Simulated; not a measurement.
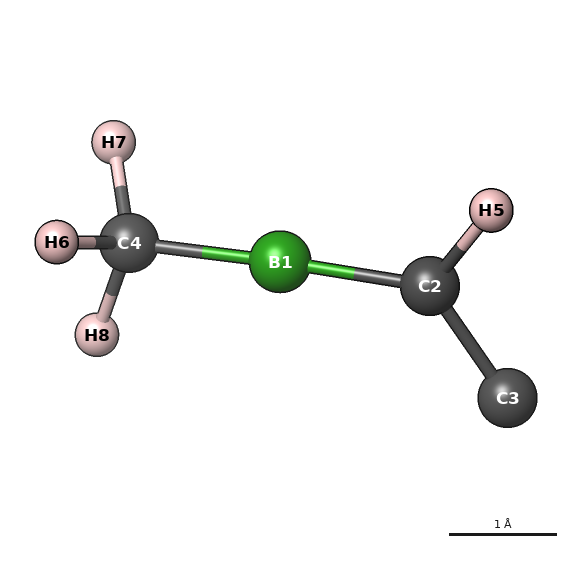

Numbered structure. The species has charge +1 and is a spin singlet. The computed structure is the end point of a PBE-D4/def2-SVP optimisation. No frequency run is at hand to confirm it as a minimum.

Describe the coordination of atom 4.

Answer. C4 has 4 neighbours (B1 at 1.48, H6 at 1.12, H7 at 1.12, H8 at 1.12 Å); the arrangement is tetrahedral.

What is the geometry at B1?

Answer. B1 has 2 neighbours (C2 at 1.46, C4 at 1.48 Å); the arrangement is linear.

How are the neighbours of atom 2 arranged?

Answer. C2 has 3 neighbours (B1 at 1.46, C3 at 1.34, H5 at 1.12 Å); the arrangement is trigonal planar.

Cost: the calculation behind this (8 atoms in its input) took 16 s of wall time on 2 threads of Arm Neoverse V1. The host was shared, so the time is rough. The program was a development build.
